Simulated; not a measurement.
# 1T-FeBrI bilayer (AA) in a perpendicular field, part 3 of 4

What dipole does a perpendicular field induce in the 1T-FeBrI bilayer (AA)? A positive field points along +c.

Plane-wave DFT, PBE-D3(BJ), built-in PAW (the session's first sound run).

So far. Step 8 (Single point, field 0.35 V/Å): The dipole is 0.248 e·Å, 0.279 e·Å from its value without field.

## 9. Response, atoms held

This step: plane-wave DFT, PBE-D3(BJ), built-in PAW; response to a field along the normal, atoms held.

The dipoles give the slope, and the difference of two potentials shows where the field is screened.

This step gave:

| Item | Value |
| --- | --- |
| equivalent conductor thickness p/(ε₀AE) | 11.38 Å |
| distance between the outer atoms | 9.509 Å |

Table of dipole of the cell by applied field:

```
applied field (V/Å)  dipole of the cell (e·Å)
             -0.200                    -0.191
             -0.100                    -0.111
              0.000                   -0.0313
              0.100                    0.0484
              0.200                     0.128
              0.350                     0.248
```

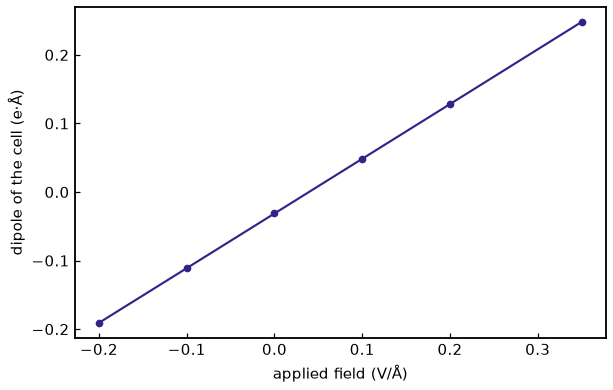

Dipole of the cell against applied field.

Total moment against applied field:

```
applied field (V/Å)  total moment (μB)
             -0.200            -0.0135
             -0.100            -0.0266
              0.000            -0.0397
              0.100            -0.0528
              0.200            -0.0659
              0.350            -0.0856
```

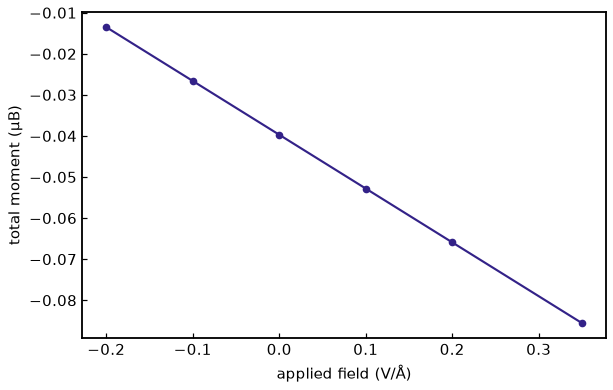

Total moment against applied field.

Local field over the applied field, running mean. From the potentials at -0.1 and 0.1 V/Å; running mean over 2.5 Å. Local field over applied field against z:

```
z (Å)  local field over applied field
    6                           0.956
    8                           0.427
   10                          0.0587
   12                         0.00987
   14                          0.0139
   16                          0.0232
   18                           0.138
   20                           0.689
   22                           0.992
```

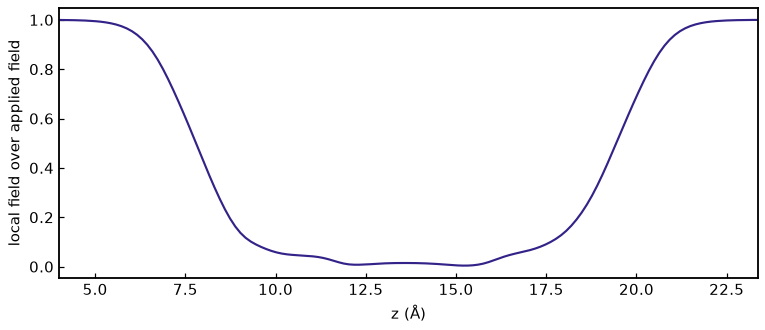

Local field over applied field, plotted against z.

Electrons, planar mean, per unit field. The induced electron density by z:

```
z (Å)  induced electron density (e/Å³ per V/Å)
    5                                   2.3e-5
    6                                   2.1e-4
    7                                  0.00143
    8                                  0.00325
    9                                   9.8e-4
   10                                  -9.9e-4
   11                                   5.7e-4
   12                                   1.1e-5
   13                                  -2.1e-4
   14                                   1.4e-4
   15                                   4.6e-5
   16                                  -6.9e-5
   17                                 -0.00104
   18                                   3.9e-5
   19                                 -0.00205
   20                                 -0.00220
   21                                  -3.4e-4
   22                                  -3.4e-5
   23                                  -2.9e-6
```

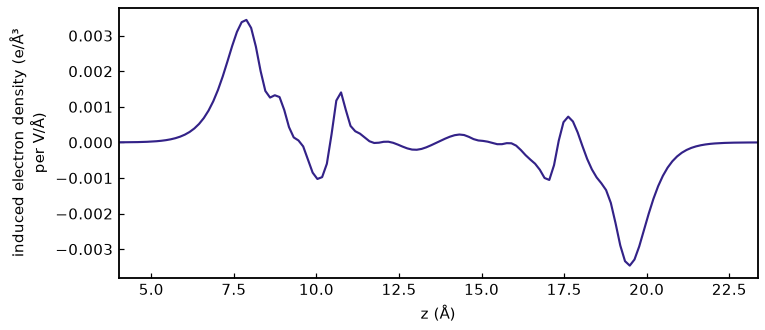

Induced electron density, plotted against z.

By hand: between -0.1 and 0.1 V/Å the dipole changes by 0.1595 e·Å, a slope of 0.7976 e·Å²/V. A perfect conductor of thickness t has p = ε₀AEt, so t = 180.95 × 0.7976 / 12.686 = 11.38 Å (e/ε₀ = 180.95 V·Å, A in Å²).

The induced dipole is that of a conductor 11.38 Å thick.

## 10. Field on, atoms free, field 0.1 V/Å

This step: plane-wave DFT, PBE-D3(BJ), built-in PAW.

Now the atoms may follow the field. A weak field makes forces of meV/Å to tens of meV/Å, so the force tolerance is set well below the usual one.

input.yaml reads:

```yaml
crystal:
  lattice:
    - [3.8273473779, 0.0, 0.0]
    - [-1.9136736889, 3.3145800583, 0.0]
    - [0.0, 0.0, 27.5090541369]
  atoms:
    - { symbol: I, position: [0.6666666667, 0.3333333333, 0.327165011], spin: 0.18 }
    - { symbol: Fe, position: [0.0, 0.0, 0.3883432774], spin: 3.41 }
    - { symbol: Br, position: [0.3333333333, 0.6666666667, 0.4406555916], spin: 0.14 }
    - { symbol: I, position: [0.6666666667, 0.3333333333, 0.5593674821], spin: -0.18 }
    - { symbol: Fe, position: [0.0, 0.0, 0.6204070477], spin: -3.43 }
    - { symbol: Br, position: [0.3333333333, 0.6666666667, 0.672834989], spin: -0.15 }
magnetization:
  spin_polarized: true
kpoints:
  mp_grid: { grid: [12, 12, 1] }
hamiltonian:
  xc: pbe
  dispersion: d3bj
scf:
  occupations: { method: fermi_dirac, width: 0.02585 }
  convergence: { dr2_threshold: 1.0e-10 }
efield:
  axis: 3
  dipole_correction: true
  ramp_position: 0.96
  ramp_width: 0.0731
  amplitude: 0.1
relax:
  f_tol: 0.001
  max_steps: 60
output:
  write_potential: true
  write_density: true
  volumetric_format: npy
```

Run with:

```console
dft run input.yaml --threads 4 --pin off --max-ram 12288MiB --backend cpu --events-out ev --progress --plain --runs-dir out
```

Numbers of over 12 decimals in the logs are rounded to 6 here.

Log:

```text
[...]
Crystal: 6 atoms, lattice volume = 348.981 Å³
Basis set: ecut = 420 eV, 6775 PW (Γ), exchange–correlation on 54×54×384 points (8 copies of the dense FFT grid, shifted against one another)
Bands: 53, of which v1, the nominal top of the filled ones, is band 40 counted from 1 (39 counted from 0)
Symmetry: 6 space group operations
k-points: 19 of 144 (time reversal used)
[...]
Starting moments: Σ|m| = 7.49 μB on 6 of 6 sites
[...]
SCF iter  18: F=-29556.301454 eV  HF=-29556.301454 eV  |F-HF|=5.02e-10  |Δ(HF+E_count)|=   1.04e-9  Δρ=3.32e-8 (↑2.92e-8 ↓3.32e-8)  dr2=7.38e-12  dr2_m=5.73e-13  M=-0.053 μB ∫|m|=8.003 μB  ethr=1.00e-12  p=0.048 e·Å  D=2.50e-2 V/Å  ΔV_dip=-0.69 eV  dr2_dipole=8.03e-13  V_vac-E_F(+/−)=5.86/4.06 eV  ⟨swp⟩=5.0  Hψ=8492  notcnv=0
[...]
SCF 1 converged in 18 iterations: F = -29556.301454 eV  dr2 = 7.38e-12
[...]
relax step   1: F+E_penalty+E_count = -29556.30145375 eV  Δ(F+E_penalty+E_count) = +0.000e0 eV  max|allowed force component| = 1.401e-2 eV/Å  Δτ_max = 0.0000 Å  (18 SCF iters, accepted)
[...]
SCF iter  11: F=-29556.301457 eV  HF=-29556.301457 eV  |F-HF|=1.02e-10  |Δ(HF+E_count)|=  1.31e-10  Δρ=2.95e-8 (↑1.60e-8 ↓2.95e-8)  dr2=1.40e-11  dr2_m=6.72e-13  M=-0.052 μB ∫|m|=8.003 μB  ethr=1.00e-12  p=0.049 e·Å  D=2.53e-2 V/Å  ΔV_dip=-0.70 eV  dr2_dipole=3.60e-12  V_vac-E_F(+/−)=5.86/4.07 eV  ⟨swp⟩=5.0  Hψ=8536  notcnv=0
[...]
SCF 2 converged in 11 iterations: F = -29556.301457 eV  dr2 = 1.40e-11
relax step   2: F+E_penalty+E_count = -29556.30145692 eV  Δ(F+E_penalty+E_count) = -3.177e-6 eV  max|allowed force component| = 1.348e-2 eV/Å  Δτ_max = 0.0017 Å  (11 SCF iters, accepted)
SCF iter   1: F=—  HF=-29556.301284 eV  |F-HF|=—  |Δ(HF+E_count)|=         —  Δρ=6.89e-5 (↑6.89e-5 ↓5.92e-5)  dr2=2.12e-5  dr2_m=7.49e-6  M=-0.052 μB ∫|m|=8.003 μB  β_m=1.00  ethr=6.99e-7  p=0.049 e·Å  D=2.53e-2 V/Å  ΔV_dip=-0.70 eV  dr2_dipole=3.58e-6  V_vac-E_F(+/−)=5.86/4.07 eV  ⟨swp⟩=3.2  Hψ=3716  notcnv=0  defer=224
[...]
SCF iter  10: F=-29556.301434 eV  HF=-29556.301434 eV  |F-HF|=8.66e-10  |Δ(HF+E_count)|=  1.06e-10  Δρ=6.01e-8 (↑5.27e-8 ↓6.01e-8)  dr2=6.78e-11  dr2_m=3.24e-12  M=-0.052 μB ∫|m|=8.003 μB  ethr=1.00e-12  p=0.049 e·Å  D=2.55e-2 V/Å  ΔV_dip=-0.70 eV  dr2_dipole=1.62e-11  V_vac-E_F(+/−)=5.85/4.07 eV  ⟨swp⟩=5.1  Hψ=8778  notcnv=0
[...]
SCF 3 converged in 10 iterations: F = -29556.301434 eV  dr2 = 6.78e-11
relax step   3: F+E_penalty+E_count = -29556.30143432 eV  Δ(F+E_penalty+E_count) = +2.260e-5 eV  max|allowed force component| = 1.938e-2 eV/Å  Δτ_max = 0.0030 Å  (10 SCF iters, rejected (line search))
SCF iter   1: F=—  HF=-29556.301324 eV  |F-HF|=—  |Δ(HF+E_count)|=         —  Δρ=6.11e-5 (↑5.82e-5 ↓6.11e-5)  dr2=2.24e-5  dr2_m=6.73e-6  M=-0.052 μB ∫|m|=8.003 μB  β_m=1.00  ethr=1.51e-7  p=0.049 e·Å  D=2.55e-2 V/Å  ΔV_dip=-0.70 eV  dr2_dipole=6.35e-6  V_vac-E_F(+/−)=5.85/4.07 eV  ⟨swp⟩=2.8  Hψ=4305  notcnv=0  defer=224
[...]
SCF iter   9: F=-29556.301472 eV  HF=-29556.301472 eV  |F-HF|=4.26e-10  |Δ(HF+E_count)|=   1.49e-9  Δρ=9.82e-8 (↑9.82e-8 ↓5.51e-8)  dr2=8.69e-11  dr2_m=6.77e-12  M=-0.052 μB ∫|m|=8.003 μB  ethr=1.00e-12  p=0.049 e·Å  D=2.52e-2 V/Å  ΔV_dip=-0.69 eV  dr2_dipole=2.56e-11  V_vac-E_F(+/−)=5.86/4.07 eV  ⟨swp⟩=5.5  Hψ=9055  notcnv=0
[...]
SCF 4 converged in 9 iterations: F = -29556.301472 eV  dr2 = 8.69e-11
relax step   4: F+E_penalty+E_count = -29556.30147233 eV  Δ(F+E_penalty+E_count) = -1.540e-5 eV  max|allowed force component| = 4.355e-4 eV/Å  Δτ_max = 0.0013 Å  (9 SCF iters, accepted)
[...]
the band table was solved once a step of the walk had ended and its energy, with any forces and stress, was formed, with the checks that follow a solve (12784 applications of the Hamiltonian). They found nothing against the state; the energy, forces and stress were not computed again (output.eigenvalues in the input reference)
[...]
SCF converged after 9 iterations
Stability not checked: this state was not tested for a lower state beside it, because the mixer in use, unlike msr1, does not test its closes by its own steps (another_mixer; see scf.mixing.algorithm and scf.lower_state_search)
Magnetization: -0.0521 μB (39.9739 up, 40.0261 down)
Absolute magnetization: 8.0028 μB (∫|ρ↑−ρ↓|, with the PAW one-centre terms)
[...]
Per-site moments (μB) at R_I (Å): [(0.174241, 1.145993), (3.407452, 1.087518), (0.135211, 1.087518), (-0.181364, 1.145267), (-3.434420, 1.087961), (-0.147656, 1.087961)]
Free energy (F): -29556.301472 eV
[...]
Internal energy: -29556.291961 eV  (E = F + TS)
E sigma→0 (E₀):  -29556.296717 eV
Entropy (-TS):   -0.009511 eV (-1.585 meV/atom)
Fermi energy:    0.885147 eV
Dipole field:    D = 0.025249 V/Å  (p = 0.048694 e·Å, saw-weighted, corrected)
Work function:   not extracted (applied field tilts the vacuum); planar V_es + V_field profile in the machine report
[...]
--- Forces (eV/Å), atoms counted from 1 ---
  atom   1  I      0.00000000     0.00000000    -0.00023661
  atom   2  Fe    -0.00000000    -0.00000000     0.00004109
  atom   3  Br    -0.00000000     0.00000000     0.00043648
  atom   4  I      0.00000000     0.00000000     0.00039015
  atom   5  Fe    -0.00000000    -0.00000000    -0.00023484
  atom   6  Br     0.00000000    -0.00000000    -0.00039062
  max |Σ_I F_I| component: 5.65e-6 eV/Å
--- Band table (eV; the first three rows and the last of 38) ---
  k-point 0 ↑: bands = [... 36 lower, -0.2627, 0.5413, 0.5413, 0.5941, 0.5941, 1.1802, 2.4641, 2.4641, ... 9 higher]
  k-point 1 ↑: bands = [... 36 lower, -0.4084, 0.2144, 0.4834, 0.6415, 0.7029, 1.2592, 2.2807, 2.4218, ... 9 higher]
  k-point 2 ↑: bands = [... 36 lower, -0.6960, -0.3614, 0.3574, 0.6441, 0.8838, 1.3731, 2.0415, 2.3355, ... 9 higher]
  k-point 18 ↓: bands = [... 36 lower, -1.6236, -0.5794, -0.1586, 1.0095, 1.0812, 1.2341, 1.9444, 2.2624, ... 9 higher]
--- Relaxed structure (4 steps of the walk, 3 accepted, 0 SCFs on fresh bases) ---
  F+E_penalty+E_count = -29556.30147233 eV   max|allowed force component| = 4.355e-4 eV/Å
  atoms:
    - { symbol: I, position: [0.666667, 0.333333, 0.327136] }
    - { symbol: Fe, position: [0, 0, 0.388346] }
    - { symbol: Br, position: [0.333333, 0.666667, 0.440619] }
    - { symbol: I, position: [0.666667, 0.333333, 0.559372] }
    - { symbol: Fe, position: [0, 0, 0.620477] }
    - { symbol: Br, position: [0.333333, 0.666667, 0.672822] }
```

Elapsed: 1.7 min, on 4 threads of Arm Neoverse V1, shared host; peak memory 1.1 GiB.

No atom moved by 0.005 Å in the relaxation.

Numbers from this step:

```yaml
energy_at_zero_smearing: -29556.2967 eV
total_moment: -0.05210 μB
site_moments: 0.1742, 3.407, 0.1352, -0.1814, -3.434, -0.1477 μB
dipole_along_the_normal: 0.04869 e·Å
```

The relaxation took 4 steps and lowered the energy by 1.9e-5 eV; the largest force on the free atoms ends at 4.4e-4 eV/Å.

The dipole is 0.0487 e·Å, 0.0800 e·Å from its value without field.

## 11. Relaxing in the field, field -0.1 V/Å

The opposite sign, again from the field-free geometry; the difference of the two cancels what relaxes without a field.

input.yaml: that of step 10 with these lines changed.

```diff
@@ -27,3 +27,3 @@
   ramp_width: 0.0731
-  amplitude: 0.1
+  amplitude: -0.1
 relax:
```

Log:

```text
[...]
Crystal: 6 atoms, lattice volume = 348.981 Å³
Basis set: ecut = 420 eV, 6775 PW (Γ), exchange–correlation on 54×54×384 points (8 copies of the dense FFT grid, shifted against one another)
Bands: 53, of which v1, the nominal top of the filled ones, is band 40 counted from 1 (39 counted from 0)
Symmetry: 6 space group operations
[...]
F+E_penalty+E_count = -29556.30779553 eV   max|allowed force component| = 7.239e-4 eV/Å
  atoms:
    - { symbol: I, position: [0.666667, 0.333333, 0.327223] }
    - { symbol: Fe, position: [0, 0, 0.388321] }
    - { symbol: Br, position: [0.333333, 0.666667, 0.440704] }
    - { symbol: I, position: [0.666667, 0.333333, 0.559380] }
    - { symbol: Fe, position: [0, 0, 0.620307] }
    - { symbol: Br, position: [0.333333, 0.666667, 0.672838] }
[key lines of the parts left out:]
SCF converged after 12 iterations
Magnetization: -0.0273 μB (39.9864 up, 40.0136 down)
Free energy (F): -29556.307796 eV
Fermi energy:    0.889749 eV
Dipole field:    D = -0.058015 V/Å  (p = -0.111888 e·Å, saw-weighted, corrected)
```

It took 67 s on 4 threads; peak memory 1.1 GiB; 4.4 min of CPU time.

No atom moved by 0.005 Å in the relaxation.

Numbers from this step:

| Quantity | Value |
| --- | --- |
| energy at zero smearing | -29556.3031 eV |
| total moment | -0.02727 μB |
| site moments | 0.1780, 3.413, 0.1362, -0.1797, -3.429, -0.1444 μB |
| dipole along the normal | -0.1119 e·Å |

The relaxation took 2 steps and lowered the energy by 4.2e-5 eV; the largest force on the free atoms ends at 7.2e-4 eV/Å.

The dipole is -0.112 e·Å, -0.0805 e·Å from its value without field.

## 12. Response, atoms relaxed

This step: plane-wave DFT, PBE-D3(BJ), built-in PAW; response to a field along the normal, atoms relaxed.

The same analysis on the two relaxed runs holds the ionic part too; their mesh is coarser, so small differences from the held value can come from that.

This step gave:

- equivalent conductor thickness p/(ε₀AE): 11.45 Å
- distance between the outer atoms: 9.508 Å

Dipole of the cell against applied field:

```
applied field (V/Å)  dipole of the cell (e·Å)
            -0.1000                    -0.112
             0.1000                    0.0487
```

Table of total moment by applied field:

```
applied field (V/Å)  total moment (μB)
            -0.1000            -0.0273
             0.1000            -0.0521
```

Local field over the applied field, running mean. From the potentials at -0.1 and 0.1 V/Å; running mean over 2.5 Å. Local field over applied field against z:

```
z (Å)  local field over applied field
    5                           0.994
    6                           0.951
    7                           0.727
    8                           0.424
    9                           0.194
   10                         -0.0257
   11                         -1.2e-4
   12                          0.0309
   13                           0.100
   14                         -0.0385
   15                           0.103
   16                         -0.0483
   17                         -0.0295
   18                          0.0335
   19                           0.472
   20                           0.692
   21                           0.929
   22                           0.992
   23                           0.999
```

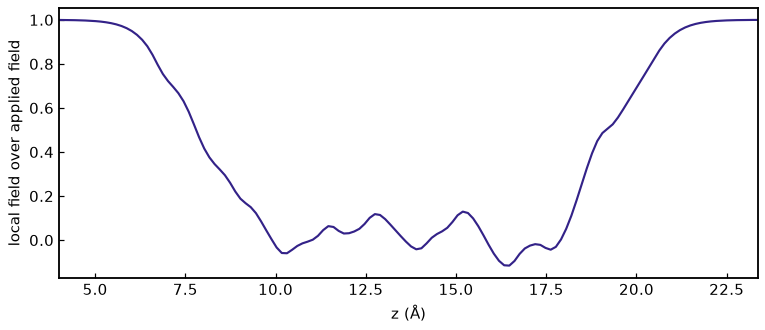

Local field over applied field, plotted against z.

Electrons, planar mean, per unit field. Table of induced electron density by z:

```
z (Å)  induced electron density (e/Å³ per V/Å)
    5                                   2.6e-5
    6                                   2.3e-4
    7                                  0.00170
    8                                  0.00723
    9                                  0.00116
   10                                 -0.00792
   11                                   0.0125
   12                                   7.1e-5
   13                                 -0.00438
   14                                   9.4e-5
   15                                  0.00210
   16                                 -0.00439
   17                                  -0.0239
   18                                  0.00561
   19                                 -0.00225
   20                                 -0.00230
   21                                  -3.4e-4
   22                                  -3.4e-5
   23                                  -3.0e-6
```

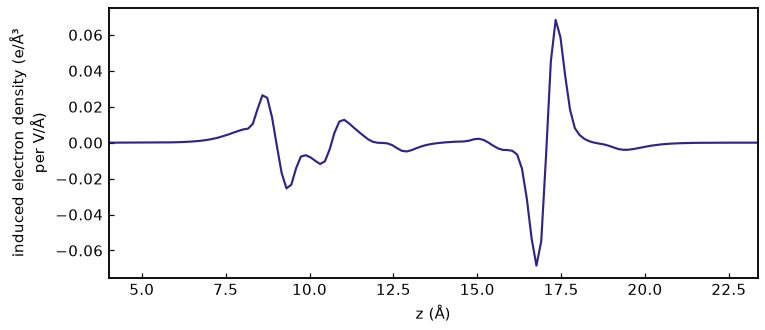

Induced electron density against z.

The induced dipole is that of a conductor 11.45 Å thick.

(Part 3 of 4 ends here.)

[Logs are printed without paths, hosts, clocks, repeated set-up lines and the standing remarks that a program may print on its own settings, such as how far it seeks lower states.]

[Hosts, paths, dates, database ids (printed as entryN), source tags and the programs' standing remarks are cut or masked in the printed files.]

[Maps of the electrostatic potential energy from the program leave out the sawtooth potential of an applied field or a dipole correction, so their vacuum need not be flat; planar profiles and work functions include it.]
